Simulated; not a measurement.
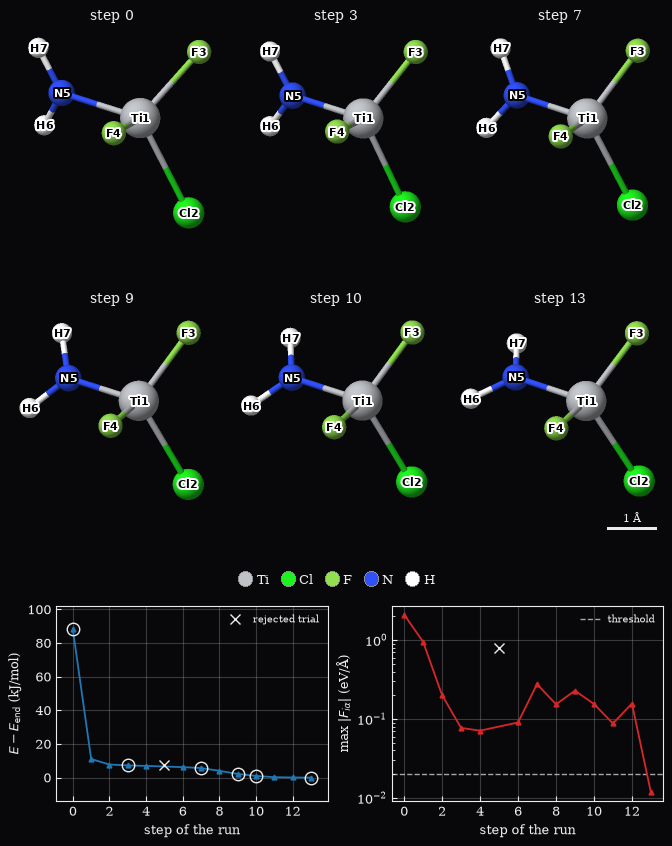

Frames of a relaxation of TiNH2ClF2, marked on the history of the run. The picture is a ball-and-stick view, seen from a free direction.

The run prepares the start of a later molecular dynamics calculation, from a guessed geometry.

Theory: RKS PBE-D4/def2-SVP. (no spin polarisation; force threshold 0.02 eV/Å; at most 40 steps)

What happens along the run?

Answer. H7 moves most after the best rigid fit: 1.05 Å. By element the largest moves are H 1.05 Å, F 0.34 Å, Cl 0.33 Å, N 0.17 Å, Ti 0.04 Å. Some distances before and after: Ti1–N5 2.059 → 1.854 Å, Ti1–Cl2 2.370 → 2.218 Å, Ti1–F3 1.830 → 1.749 Å, N5–H6 1.060 → 1.027 Å. Among the angles between lasting bonds that change: H6–N5–H7 120.0° → 110.7°, F3–Ti1–F4 109.5° → 114.5°, Ti1–N5–H6 120.0° → 124.6°. Among other motions, groups turn about Ti1–N5 by about 80°. The energy falls by 88.1 kJ/mol in 12 accepted moves (13 points after the start). Largest force component: 2.1 eV/Å at the start, 0.012 eV/Å at the end. The line search rejected the trial step at point 5 of the run, counted from 0. From step 0 to 3: Cl2 moves most (0.20 Å), energy −80.9 kJ/mol. From step 3 to 7: H atoms move most (0.24 Å), energy −1.58 kJ/mol. From step 7 to 9: H atoms move most (0.34 Å), energy −3.51 kJ/mol. From step 9 to 10: H7 moves most (0.20 Å), energy −1.19 kJ/mol. From step 10 to 13: H6 moves most (0.22 Å), energy −0.99 kJ/mol.

```csv
step,"E − E(0), kJ/mol","largest force component, eV/Å",note
0,0.00,2.1079,
1,-77.09,0.9506,
2,-80.39,0.2006,
3,-80.88,0.0773,
4,-81.20,0.0713,
5,-80.58,0.7863,rejected
6,-81.90,0.0905,
7,-82.46,0.2773,
8,-84.11,0.1538,
9,-85.97,0.2290,
10,-87.15,0.1552,
11,-87.88,0.0879,
12,-88.04,0.1573,
13,-88.14,0.0118,
```

Cost: a run of the PBE-D4/def2-SVP relaxation behind this (7 atoms in its input) took 36 s of wall time on 2 threads of Arm Neoverse V1, with a peak memory of 0.16 GiB. Command: `dft run input.yaml --threads 2 --pin off --max-ram 3072MiB --backend cpu --events-out ev --progress --plain --runs-dir out`. The host was shared with other jobs. The program was a development build.
